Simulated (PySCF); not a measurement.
C₂H₄F₃N (SMILES NCC(F)(F)F)

Input file:

```
{"job": {"kind": "nmr", "xc": "PBE0", "basis": "pcSseg-1", "pop": false}, "charge": 0, "multiplicity": 1}
N     -1.394400    -0.021200     0.100900
C     -0.086700     0.592400     0.062600
C      0.976700    -0.498300     0.069500
F      0.861200    -1.313800    -0.990700
F      2.212600     0.025400     0.011300
F      0.935700    -1.269100     1.157100
H     -2.121900     0.681100     0.135800
H     -1.547500    -0.607400    -0.712200
H      0.118500     1.221400    -0.821400
H      0.054700     1.194100     0.964500
```

Command:

```sh
OMP_NUM_THREADS=1 python probes_run.py task.json out
```

Geometry: GFN2-xTB, NEB image 0 of 0 to 8.

Computed with PySCF 2.14.0, PBE0/pcSseg-1, SCF density, gas phase, non-relativistic.

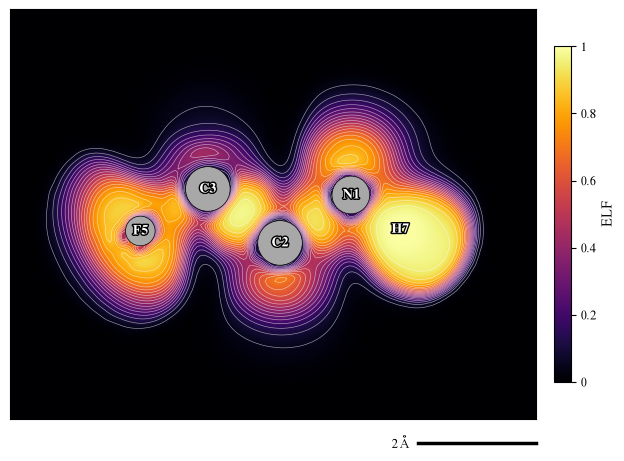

Figure 1. Electron localisation function on the plane of atoms C2, N1 and H7. Grey discs cover the atomic cores.

What do the fields say about this system?

- The plane passes through N, C, F and H nuclei.
- C–F (1.34 Å): the ELF peaks at about 0.85 between the atoms (a polar covalent bond).
- C–N (1.45 Å): the ELF peaks at about 0.95 between the atoms (a shared electron pair).
- C–C (1.52 Å): the ELF peaks at about 1 between the atoms; a covalent bond.
- N–H (1.01 Å): the ELF climbs to about 1 towards the hydrogen, as it does in any bond to H; a covalent bond by its length.
- The ELF also peaks beside F5, away from the bonds: lone-pair regions.

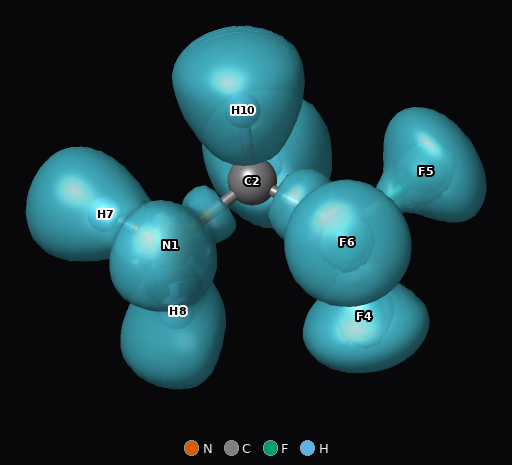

Figure 2. Isosurface of the ELF at 0.75 (cyan), seen at a tilt. Core shells and regions of very low density are left out.

What do the ELF domains correspond to?

At this value the surface marks out one region between bonded C–C atoms (shared pairs), two regions around hydrogen nuclei, three regions on F in which the atom's valence shell and bonds are merged and one joined region spread over several atoms (H, N), in which their bonds and any lone pairs are merged. Along the contacts the grid gives the following. C–F (1.33 Å): the ELF peaks at about 0.85 between the atoms: a polar covalent bond.

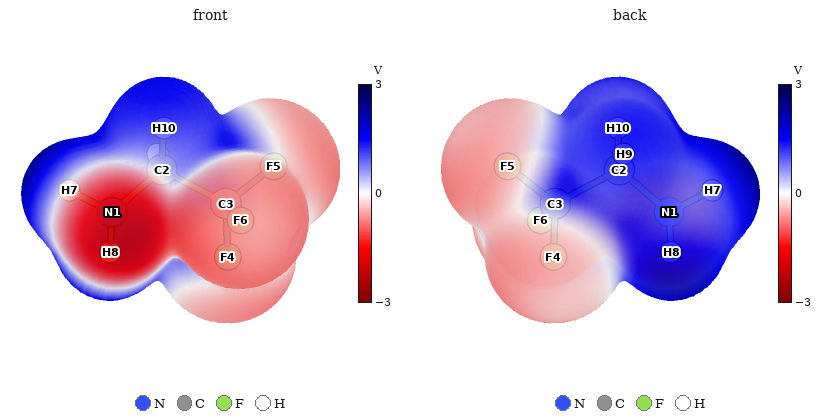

Figure 3. The molecular electrostatic potential painted on the density surface at 0.004 e/bohr³, seen from the front and from behind; the colour scale runs from red (negative) to blue (positive).

Which sites attract a positive test charge, and which a negative one?

A positive charge is drawn to the negative regions and a negative charge to the positive ones. The most negative region (about −2.0 V) lies over N1, the most positive (about +2.3 V) over H7. N1 is a likely acceptor of a hydrogen bond.

The PBE0/pcSseg-1 NMR shielding run behind this (10 atoms in its input) took 8.8 s of wall time on one thread of Intel Xeon Platinum 8488C, with a peak memory of 0.56 GiB. The host was shared, so the time is rough.
